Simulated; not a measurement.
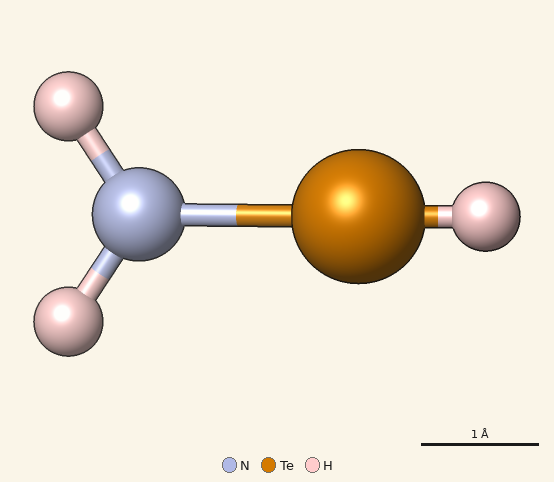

Starting geometry of the run.

The calculation was set up as follows.

```yaml
crystal:
  periodic: [false, false, false]
  atoms:
    - {symbol: N, position_ang: [-0.226371, -0.701577, 0.104633]}
    - {symbol: Te, position_ang: [0.367449, 1.126206, -0.119879]}
    - {symbol: H, position_ang: [-1.276659, -0.978398, 0.304263]}
    - {symbol: H, position_ang: [0.465313, -1.560190, 0.170562]}
    - {symbol: H, position_ang: [0.670268, 2.113959, -0.459580]}
basis:
  gaussian: {orbitals: def2-SVP}
hamiltonian: {xc: pbe, dispersion: d4}
relax: {f_tol: 0.03, max_steps: 250}
```

It was started with:

```sh
dft run in.yaml --threads 2 --pin off --events-out ev --progress --plain --max-ram 4352MiB
```

What the program printed (its end):

```
mean field -8828.02519048 eV, -324.4239418998 hartree, gradient 5.7e-6 eV, S^2 0.000000; 1 other end points of the search recorded, 0 dependent functions left out
the calculation of the forces begins
reference -8828.02521808 eV, -324.4239429141 hartree; 17, 17 occupied and 38, 38 virtual orbitals, 666 factors
Total energy: -8828.09422947 eV, -324.4264790357 hartree
Atom 0 at    -0.242924    -0.682047    -0.192531 Å, force    -0.000689    -0.002659     0.001800 eV/Å
Atom 1 at     0.423431     1.112473     0.659634 Å, force     0.000175     0.000161     0.002790 eV/Å
Atom 2 at    -1.151039    -0.894950     0.245762 Å, force     0.001125     0.000076    -0.001016 eV/Å
Atom 3 at     0.407578    -1.415956     0.124220 Å, force    -0.001018     0.000822    -0.001012 eV/Å
Atom 4 at     0.562955     1.880481    -0.837086 Å, force     0.000406     0.001599    -0.002562 eV/Å
Dipole moment:    -0.036347    -0.159750     0.218780 e Å
```

The run behind this (5 atoms in its input) took 6.5 s of wall time on 2 threads of Arm Neoverse V1. The host was shared, and the program was a development build.
